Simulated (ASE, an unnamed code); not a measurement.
# How settings change the result for twisted Zr2CO2 MXene alternating trilayer, 27.80° (585 atoms), part 2 of 2

Aim: see how far forces, energy and gap of twisted Zr2CO2 MXene alternating trilayer, 27.80° (585 atoms) move when the settings change, and what each change costs. A setting counts as converged where the r.m.s. difference of forces stays under 1 % of the r.m.s. force.

unnamed code; Kohn-Sham DFT, PBE+D4, PAW (set soft_2), plane waves.

The cell: 117 C, 234 Zr and 234 O. Beside vacuum, support functions can miss their usual error bounds without a warning.

So far. Step 5 (Support functions high): Forces differ from the reference by 1.2 meV/Å r.m.s., 0.37 % of their size, within a tolerance of 1 %; the energy by -3.9 meV/atom. Step 6 (Γ point alone): Forces differ from the reference by 1.7 meV/Å r.m.s., 0.54 % of their size, within a tolerance of 1 %; the energy by +0.39 meV/atom and the gap by +0.036 eV. The setting is coarser than the default on purpose.

## (7) Support functions medium

With localised support functions most steps grow linearly with size, though the diagonalisation grows faster unless the density matrix is cut; this run measures error and cost at this size. Besides, the program derives a nominal cutoff of 464 eV for this run, against the reference's 420.

This step: Kohn-Sham DFT, PBE+D4, PAW (set soft_2), localised support functions (medium) (unnamed code).

Input file input.yaml:

```yaml
crystal:
  lattice:
    - [20.6709, 0.0, 0.0]
    - [-10.33545, 17.90152, 0.0]
    - [0.0, 0.0, 31.49]
  atoms:
    [... the 585 atom lines of step 2 ...]
kpoints:
  mp_grid: { grid: [3, 3, 1] }
hamiltonian:
  xc: pbe
  dispersion: d4
scf:
  occupations: { method: gaussian, width: 0.05 }
  eigensolver: { kind: { support_functions: { accuracy: medium } } }
  mixing: { beta: 0.2 }
  max_iter: 150
output:
  forces: true
  eigenvalues: true
```

Started as:

```sh
dft run input.yaml --threads 32 --pin off --max-ram 143360MiB --backend cuda --events-out ev --progress --plain --runs-dir out
```

Numbers of over 12 decimals in the logs are rounded to 6 here.

The program printed:

```text
[...]
GPU FFT provider: cuFFT
GPU libraries: cuBLAS 13.8.1, cuFFT 12.4.0, cuSOLVER 12.3.2
[...]
Crystal: 585 atoms, lattice volume = 11652.576 Å³
Basis set: ecut = 464 eV, 264513 PW (Γ), exchange–correlation on 300×300×450 points (8 copies of the dense FFT grid, shifted against one another)
Bands: 2808, of which v1, the nominal top of the filled ones, is band 2340 counted from 1 (2339 counted from 0)
Symmetry: 1 space group operations
k-points: 5 of 9 (time reversal used)
[...]
GPU buffer pool allocated for 5062500 grid points (all kernels)
[...]
SCF iter   1: F=—  HF=-1142492.845606 eV  |F-HF|=—  |Δ(HF+E_count)|=         —  Δρ=1.47e-1  dr2=3.14e3  ethr=1.00e-1
[...]
SCF iter  18: F=—  HF=-1141980.031931 eV  |F-HF|=—  |Δ(HF+E_count)|=   6.69e-6  Δρ=7.54e-6  dr2=6.55e-6  ethr=4.51e-10  κ⁻¹=2.6e-5(r=7)
SCF iter  19: F=-1141980.031937 eV  HF=-1141980.031937 eV  |F-HF|=3.15e-7  |Δ(HF+E_count)|=   5.98e-6  Δρ=4.98e-6  dr2=2.58e-6  ethr=1.40e-10
SCF 1 converged in 19 iterations: F = -1141980.167554 eV  dr2 = 2.58e-6
[...]
SCF converged after 19 iterations
[...]
Free energy (F): -1141980.167554 eV
[...]
Internal energy: -1141980.167554 eV  (E = F + TS)
E sigma→0 (E₀):  -1141980.167554 eV
Fermi energy:    6.490702 eV
[...]
Σ components = -1141980.167554   (vs F -1141980.167554, Δ=0.00e0)
--- Forces (eV/Å), atoms counted from 1 ---
[... 585 lines of forces left out ...]
  max |Σ_I F_I| component: 4.75e-3 eV/Å
--- Band table (eV; the first three rows and the last of 5) ---
```

The job ended after 1.9 min (1 × NVIDIA GB200 with 32 threads of Arm Neoverse V2, shared host; peak memory 3.6 GiB; 3 min of CPU time).

That memory is the host's; the program planned up to 36.4 GiB on the GPU.

Keys that differ from the reference: support_functions.accuracy = "medium", scf.max_iter = 150 and scf.mixing.beta = 0.2.

Forces differ from the reference by 1.0 meV/Å r.m.s., 0.32 % of their size, within a tolerance of 1 %; the energy by -3.7 meV/atom.

## (8) Cutoff 500 eV

The basis is enlarged, to see how much basis error the reference still holds. It goes from 420 to 500 eV.

This step: Kohn-Sham DFT, PBE+D4, PAW (set soft_2), plane waves (unnamed code).

input.yaml, the sections that differ from step 7:

```yaml
scf:
  occupations: { method: gaussian, width: 0.05 }
output:
  forces: true
  populations: true
  dos:
    method: { smearing: { sigma: 0.08 } }
    de: 0.1
    projected: { site_lists: { C: [C], O: [O], Zr: [Zr] } }
  eigenvalues: true
basis:
  ecutwfc: "500 eV"
# crystal, kpoints, hamiltonian: as in step 7
```

The program printed:

```text
projector tables: rebuilt, as memory chose (as under --projector-tables rebuilt)
[...]
GPU FFT provider: cuFFT
GPU libraries: cuBLAS 13.8.1, cuFFT 12.4.0, cuSOLVER 12.3.2
[...]
Crystal: 585 atoms, lattice volume = 11652.576 Å³
Basis set: ecut = 500 eV, 295747 PW (Γ), exchange–correlation on 320×320×480 points (8 copies of the dense FFT grid, shifted against one another)
Bands: 2925, of which v1, the nominal top of the filled ones, is band 2340 counted from 1 (2339 counted from 0)
Symmetry: 1 space group operations
[...]
k-points: 5 of 9 (time reversal used)
[...]
GPU buffer pool allocated for 6144000 grid points (all kernels)
[...]
SCF iter   1: F=—  HF=-1141980.487484 eV  |F-HF|=—  |Δ(HF+E_count)|=         —  Δρ=5.00e-3  dr2=4.89e0  ethr=1.77e-3  ⟨swp⟩=8.4  Hψ=65637  notcnv=0  defer=1848
[...]
SCF iter  12: F=—  HF=-1141979.631231 eV  |F-HF|=—  |Δ(HF+E_count)|=   3.96e-8  Δρ=7.24e-7  dr2=1.80e-7  ethr=2.14e-12  ⟨swp⟩=16.0  Hψ=67109  notcnv=0
SCF iter  13: F=-1141979.631231 eV  HF=-1141979.631231 eV  |F-HF|=1.56e-8  |Δ(HF+E_count)|=   6.92e-8  Δρ=3.79e-7  dr2=2.98e-8  ethr=2.14e-12  ⟨swp⟩=2.0  Hψ=32640  notcnv=0
SCF 1 converged in 13 iterations: F = -1141979.631231 eV  dr2 = 2.98e-8
[...]
SCF converged after 13 iterations
Free energy (F): -1141979.631231 eV
[...]
Internal energy: -1141979.631231 eV  (E = F + TS)
E sigma→0 (E₀):  -1141979.631231 eV
Fermi energy:    6.490549 eV
[...]
Σ components = -1141979.631231   (vs F -1141979.631231, Δ=0.00e0)
--- Forces (eV/Å), atoms counted from 1 ---
[... 585 lines of forces left out ...]
  max |Σ_I F_I| component: 1.90e-5 eV/Å
--- Band table (eV; the first three rows and the last of 5) ---
--- Löwdin populations: 585 sites ---
  site symbol       q [e]
[... 585 lines, one an atom, left out ...]
  spilling = 0.003975 (of n_electrons = 4680.000000)
```

The job ended after 6 min (1 × NVIDIA GB200 with 32 threads; peak memory 20 GiB; 9.5 min of CPU time).

That memory is the host's; the program planned up to 181 GiB on the GPU.

Forces differ from the reference by 0.66 meV/Å r.m.s., 0.21 % of their size, well within a tolerance of 1 %; the energy by -2.8 meV/atom.

## (9) Functional r2SCAN+D4 (500 eV)

The meta-GGA r2SCAN uses the kinetic energy density as well as the density and its gradient. Besides, the parameters of the dispersion term change with the functional and the cutoff goes from 420 to 500 eV.

This step: Kohn-Sham DFT, r2SCAN+D4, PAW (set soft_2), plane waves (unnamed code).

input.yaml, as its differences from that of step 8:

```diff
@@ -10,3 +10,3 @@
 hamiltonian:
-  xc: pbe
+  xc: r2scan
   dispersion: d4
@@ -22,3 +22 @@
   eigenvalues: true
-basis:
-  ecutwfc: "500 eV"
```

The program printed:

```text
projector tables: rebuilt, as memory chose (as under --projector-tables rebuilt)
[...]
GPU FFT provider: cuFFT
GPU libraries: cuBLAS 13.8.1, cuFFT 12.4.0, cuSOLVER 12.3.2
[...]
Crystal: 585 atoms, lattice volume = 11652.576 Å³
Basis set: ecut = 500 eV, 295747 PW (Γ), exchange–correlation on 640×640×960 points (64 copies of the dense FFT grid, shifted against one another)
Bands: 2925, of which v1, the nominal top of the filled ones, is band 2340 counted from 1 (2339 counted from 0)
Symmetry: 1 space group operations
[...]
k-points: 5 of 9 (time reversal used)
[...]
GPU buffer pool allocated for 6144000 grid points (all kernels)
[...]
GPU projectors: by the tables: the GPU's memory has no room for the FFT box's points about the atoms
[...]
SCF iter   1: F=—  HF=-1144967.644109 eV  |F-HF|=—  |Δ(HF+E_count)|=         —  Δρ=1.20e-2  dr2=2.30e1  dr2_τ=3.73e1  ethr=1.77e-3  ⟨swp⟩=9.0  Hψ=60755  notcnv=0  defer=1921
[...]
SCF iter  11: F=—  HF=-1144978.384351 eV  |F-HF|=—  |Δ(HF+E_count)|=   4.19e-7  Δρ=1.30e-6  dr2=2.74e-7  dr2_τ=2.58e-8  ethr=1.69e-11  ⟨swp⟩=3.6  Hψ=30610  notcnv=0  defer=2817
SCF iter  12: F=-1144978.384351 eV  HF=-1144978.384351 eV  |F-HF|=1.21e-8  |Δ(HF+E_count)|=   1.86e-8  Δρ=4.57e-7  dr2=3.75e-8  dr2_τ=2.58e-9  ethr=2.14e-12  ⟨swp⟩=14.0  Hψ=65802  notcnv=0
SCF 1 converged in 12 iterations: F = -1144978.384351 eV  dr2 = 3.75e-8
[...]
SCF converged after 12 iterations
Free energy (F): -1144978.384351 eV
[...]
Internal energy: -1144978.384351 eV  (E = F + TS)
E sigma→0 (E₀):  -1144978.384351 eV
Fermi energy:    6.452766 eV
[...]
Σ components = -1144978.384351   (vs F -1144978.384351, Δ=0.00e0)
--- Forces (eV/Å), atoms counted from 1 ---
[... 585 lines of forces left out ...]
  max |Σ_I F_I| component: 3.77e-5 eV/Å
--- Band table (eV; the first three rows and the last of 5) ---
--- Löwdin populations: 585 sites ---
  site symbol       q [e]
[... 585 lines, one an atom, left out ...]
  spilling = 0.004158 (of n_electrons = 4680.000000)
```

Run time: 6.4 min. Hardware: 1 × NVIDIA GB200 with 32 threads; peak memory 20 GiB.

That memory is the host's.

The program notes that it cut back its plan to fit the GPU's memory.

Forces differ from the reference by 113 meV/Å r.m.s., 35 % of their size; the gap by +0.28 eV.

Runs without a result: k-mesh 4×4×1 (refused); k-mesh 4×4×1 (refused).

## (10) The ladder side by side

Differences are against the plane-wave reference (Kohn-Sham DFT, PBE+D4, PAW (set soft_2), plane waves), whose r.m.s. force component is 0.319 eV/Å. Energies are set beside the reference only for runs with its functional, potentials and electron count. Times are for 1 × NVIDIA GB200 with 32 threads of Arm Neoverse V2, shared host. The reference's time includes the DOS and grids, which some other runs skip.

```
                          run  Δ force, r.m.s. (meV/Å)  share of r.m.s. force (%)  Δ energy (meV/atom)  Δ gap (eV)  cycles     time  host memory (GiB)
                    reference                        -                          -                    -           -      13  5.3 min                 16
       support functions high                     1.18                      0.370                -3.85     -1.0e-4      21  3.4 min                8.4
                Γ point alone                     1.72                      0.539                0.389      0.0361      13     23 s                8.5
     support functions medium                     1.01                      0.318                -3.69           0      19  1.9 min                3.6
                cutoff 500 eV                    0.662                      0.207                -2.77     -1.0e-4      13    6 min                 20
functional r2SCAN+D4 (500 eV)                      113                       35.3                    -       0.276      12  6.4 min                 20
```

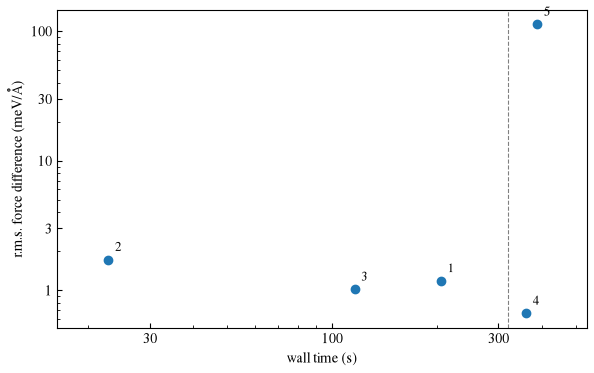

Force difference from the reference against wall time; the dashed line marks the reference's time. Points: 1 support functions high; 2 Γ point alone; 3 support functions medium; 4 cutoff 500 eV; 5 functional r2SCAN+D4 (500 eV).

## (11) What the reference run shows

The comparisons rest on this run, so its electronic structure is set out here.

Length of the force by element:

```
element  coordination  atoms  mean length of the force (eV/Å)  spread   least   most
      C           all    117                            0.238   0.104  0.0358  0.539
      O           all    234                            0.321   0.109  0.0664  0.661
     Zr           all    234                            0.769   0.153   0.370   1.12
```

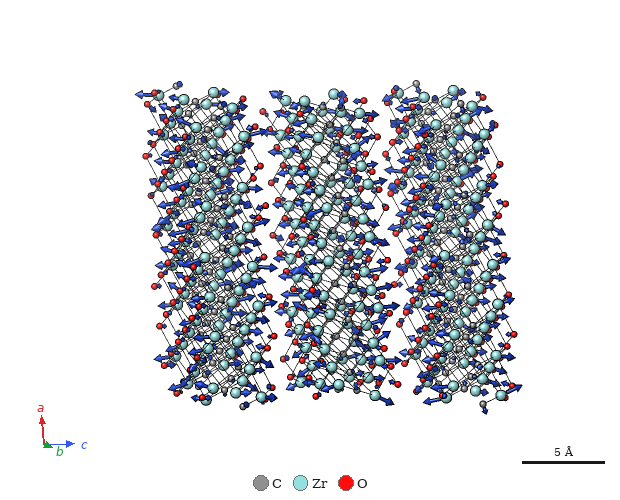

Forces as arrows; the longest in the cell is 1.12 eV/Å. Some periodic images of atoms are drawn too.

Intrinsic-atomic-orbital charges by element:

```
element  coordination  atoms  mean charge (e)  spread   least    most
      C           all    117           -0.947   0.003  -0.955  -0.940
      O           all    234           -0.670  0.0051  -0.683  -0.657
     Zr           all    234             1.14  0.0061    1.13    1.16
```

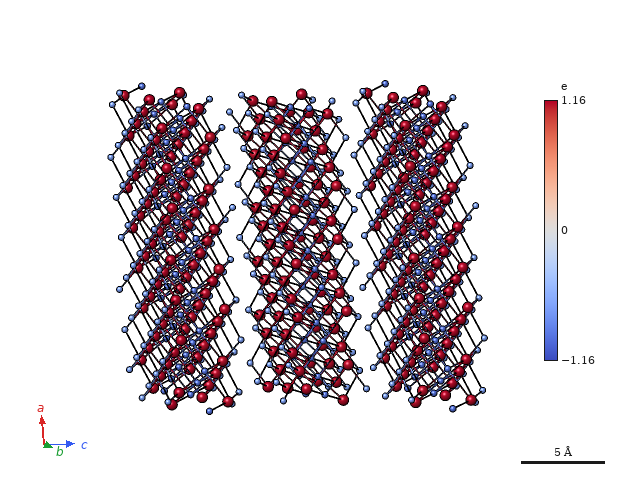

Atoms coloured by intrinsic-atomic-orbital charge. Some periodic images of atoms are drawn too.

By region:

```
 region  atoms  mean length of the force (eV/Å)  net charge (e)
layer 1    195                            0.507               0
layer 2    195                            0.468               0
layer 3    195                            0.476               0
```

Density of states as counts of states in windows of 1 eV (from the Fermi level), total and some projections:

```
from (eV)  to (eV)  total    O p   Zr d    C p    C s
      -18      -17   65.0    0.1    7.4    0.0    0.0
      -17      -11    0.0    0.0    0.0    0.0    0.0
      -11      -10   52.3    1.1    5.9    0.2   29.5
      -10       -9  181.7    2.2   44.9    0.7  110.0
       -9       -7    0.0    0.0    0.0    0.0    0.0
       -7       -6    5.0    2.2    1.5    0.7    0.0
       -6       -5  460.0  273.5  123.6   31.7    2.4
       -5       -4  765.5  532.5  157.8   38.8    7.1
       -4       -3  218.5  145.3   31.6   27.5    2.3
       -3       -2  314.6   77.7   90.6  130.3    0.7
       -2       -1  325.7   83.9   68.6  157.3    0.5
       -1        0   16.9    3.7    3.4    9.3    0.0
        0        1   92.1   21.4   63.9    3.1    0.8
        1        2  173.4   22.3  136.0    9.3    1.0
        2        3  316.5   23.2  256.9   22.7    0.4
```

Between -26 and -18 eV lie 403 more states.

The stored curve holds about 2808 of the 4680 electrons; the rest, give or take the few that broadening carries across the Fermi level, lie in deeper levels below its range.

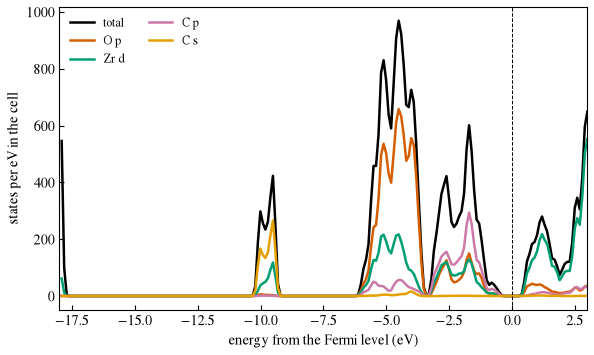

Total and projected density of states, with the broadening of the input.

Not all projections were asked for or kept, so they needn't add up to the total.

The levels nearest the highest filled one (over half full), pooled over k-points and spins:

```
level less the highest filled one (eV)  occupation
                               -0.0194           2
                               -0.0148           2
                               -0.0069           2
                               -0.0047           2
                               -0.0039           2
                                     0           2
                                  1.00           0
                                  1.01           0
                                  1.02           0
                                  1.02           0
                                  1.02           0
                                  1.03           0
```

Planar average of the electrostatic potential energy along the normal, with the Fermi level as zero, after a running mean with a triangular window 4 Å wide at its base:

```
height (Å)  potential energy (eV)
       0.0                   5.10
       1.3                   5.10
       2.5                   5.10
       3.8                   4.83
       5.0                   1.13
       6.3                  -8.25
       7.6                 -10.24
       8.7                  -9.88
      10.1                  -9.64
      11.2                  -2.02
      12.5                  -0.18
      13.8                  -8.84
      15.0                 -10.30
      16.3                  -9.98
      17.5                  -9.81
      18.8                  -1.44
      20.1                  -1.18
      21.3                  -8.96
      22.6                 -10.04
      23.8                 -10.00
      25.1                  -9.06
      26.4                   0.17
      27.6                   4.64
      28.9                   5.09
      30.0                   5.09
      31.3                   5.10
```

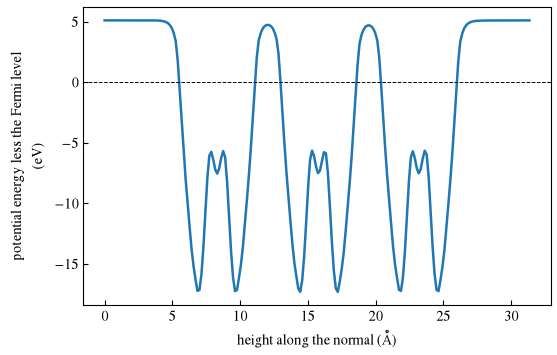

Planar average of the electrostatic potential energy; the dashed line is the Fermi level.

Mean intrinsic-atomic-orbital charges: C -0.95, O -0.67, Zr +1.14 e. The largest share in the top eV of filled states is C p (49 % of the projected weight), and in the lowest eV of empty states Zr d (76 % of the projected weight). The potential stands 5.59 eV above the highest filled level over the upper face and 5.60 eV under the lower one, a reading of the ionisation potential at this level.

## (12) Structure statistics

Bonds and neighbours are counted at the geometry of the runs.

Normalised to the volume that the atoms fill. Pair distribution functions g(r), in bins of 0.2 Å:

```
r (Å)  total   O-O  O-Zr   O-C  Zr-Zr   Zr-C    C-C
 2.00   0.09  0.00  0.28  0.00   0.00   0.00   0.00
 2.20   2.79  0.00  8.70  0.00   0.00   0.00   0.00
 2.40   2.35  0.00  0.00  0.00   0.00  14.70   0.00
 2.60   0.00  0.00  0.00  0.00   0.00   0.00   0.00
 2.80   0.02  0.16  0.00  0.00   0.00   0.00   0.00
 3.00   1.52  0.36  0.00  9.12   0.00   0.00   0.00
 3.20   0.78  2.36  0.00  0.00   1.74   0.00   3.24
 3.40   2.88  5.79  0.00  0.00   9.30   0.00  11.55
 3.60   0.37  0.33  0.99  0.00   0.00   0.00   0.00
 3.80   0.13  0.27  0.26  0.00   0.00   0.00   0.00
 4.00   1.75  0.34  2.84  0.00   0.00   4.92   0.00
 4.20   0.15  0.26  0.33  0.00   0.00   0.01   0.00
 4.40   0.76  0.23  0.24  4.08   0.00   0.00   0.00
 4.60   0.28  0.32  0.31  0.00   0.82   0.00   0.00
 4.80   0.30  0.26  0.18  0.00   1.27   0.00   0.00
 5.00   1.49  1.81  3.66  0.00   0.20   0.00   0.00
 5.20   2.13  0.29  3.24  0.34   0.28   5.92   0.00
 5.40   0.21  0.22  0.21  0.43   0.20   0.00   0.00
 5.60   1.08  0.21  0.29  5.74   0.23   0.00   0.09
 5.80   1.54  2.64  0.15  0.40   5.12   0.00   4.87
 6.00   0.40  1.36  0.21  0.41   0.25   0.06   0.00
 6.20   0.26  0.19  0.26  0.38   0.15   0.38   0.00
 6.40   0.23  0.17  0.13  0.41   0.21   0.38   0.00
 6.60   1.01  2.04  0.30  0.30   2.05   0.35   3.70
 6.80   1.16  1.94  2.18  0.42   0.14   0.36   0.00
 7.00   1.33  0.14  2.00  0.31   0.19   3.62   0.00
 7.20   0.74  0.15  0.30  3.38   0.18   0.35   0.00
 7.40   0.55  0.28  0.35  0.40   1.72   0.30   0.20
```

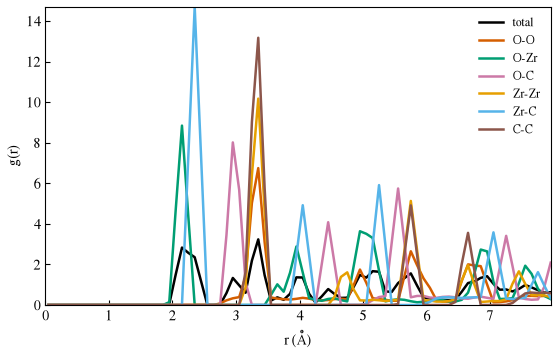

Pair distribution functions, lightly smoothed.

Bonds by pair of elements; cutoffs follow the first minimum of g(r), held within bounds set by covalent radii, and pairs that aren't listed don't count as bonded:

```
pair A-B  cutoff (Å)  bonds  mean length (Å)  spread (Å)  shortest (Å)  B about A  A about B
    O-Zr        2.82    702             2.13       0.014          2.09          3          3
    Zr-C        2.81    702             2.35       0.014          2.31          3          6
```

How many atoms have how many bonded neighbours:

```
element  mean    3    6
      C     6    0  117
      O     3  234    0
     Zr     6    0  234
```

First main peaks of g(r), for some of the pairs, lie near 3.31 Å (O-O), 2.13 Å (O-Zr), 2.99 Å (O-C), 3.32 Å (Zr-Zr), 2.35 Å (Zr-C) and 3.31 Å (C-C). With the cutoffs above, all C atoms have 6, all O atoms have 3 and all Zr atoms have 6 bonded neighbours.

A closer look about Zr67, which bears the longest force: 10 atoms, nearest first, numbered in the order of the input, with positions taken from that point.

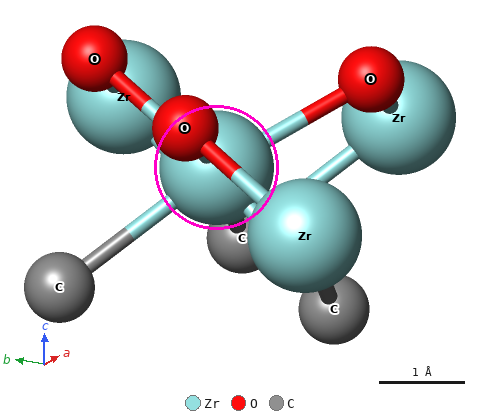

The atoms of the table, within 3.3 Å (arrows a, b, c point along x, y, z); some may hide others; the central atom is ringed.

```
atom      x      y      z  distance (Å)  bonds  intrinsic-atomic-orbital charge (e)     Fx     Fy  Fz (eV/Å)
Zr67   0.00   0.00   0.00          0.00      6                                 1.13  -0.28   0.38       1.02
 O69   1.32  -1.37   0.95          2.13      3                                -0.67  -0.09  -0.09      -0.35
O104   0.52   1.85   0.97          2.15      3                                -0.67   0.09  -0.03      -0.59
 O44  -1.88  -0.44   0.97          2.16      3                                -0.67   0.10   0.00      -0.46
 C66  -0.54  -1.81  -1.36          2.33      6                                -0.95   0.03  -0.04       0.15
 C96   1.84   0.49  -1.34          2.33      6                                -0.95   0.07  -0.22      -0.16
C101  -1.32   1.40  -1.34          2.34      6                                -0.95  -0.19  -0.12      -0.07
Zr92   3.16  -0.90   0.01          3.28      6                                 1.14   0.29   0.10       0.95
Zr37  -2.40  -2.26   0.02          3.30      6                                 1.14   0.02  -0.33       0.78
Zr97   2.37   2.31   0.02          3.31      6                                 1.15   0.10   0.43       1.00
```

The column of bonds counts only the pairs O-Zr within 2.82 Å, Zr-C within 2.81 Å; other neighbours, such as metal atoms beside each other in a compound, aren't counted, and periodic images can show an atom twice.

## (13) Summary of results

```
free energy per atom                             : -1952.0992 eV/atom
r.m.s. force component                           : 0.3192 eV/Å
gap (highest filled to lowest empty level) : 1.005 eV
potential in mid-vacuum, over the Fermi level    : 5.096 eV
wall time of the 6 DFT runs                      : 23 min
```

In words: Tightening the reference moves its forces by 0.21 % with a cutoff of 500 eV, within the tolerance. No finished run tests a denser k-mesh on its own, so convergence there is open. Of the other numerical variants, support functions medium (0.32 %), support functions high (0.37 %) and Γ point alone (0.54 %) stay within 1 % of the reference. The change to functional r2SCAN+D4 (500 eV) moves the forces by 113 meV/Å r.m.s. (35 %). In energy the support functions at preset levels lie below plane waves at 420 eV. Their grid holds more waves than that cutoff, so part of the difference is likely the reference's own basis error.

Between filled and empty levels lie 1.00 eV (on the run's k-points); a semilocal functional tends to put such gaps too low. The potential stands 5.59 eV above the highest filled level over the upper face and 5.60 eV under the lower one, a reading of the ionisation potential at this level. With the cutoffs above, all C atoms have 6, all O atoms have 3 and all Zr atoms have 6 bonded neighbours.

**Limits.** The geometry was built by rule, was displaced at random and isn't relaxed at this level: its force components are 0.32 eV/Å r.m.s.

[Logs are printed without paths, hosts, clocks, repeated set-up lines and the standing remarks that a program may print on its own settings, such as how far it seeks lower states.]

[Hosts, paths, dates, database ids (printed as entryN), source tags and the programs' standing remarks are cut or masked in the printed files.]
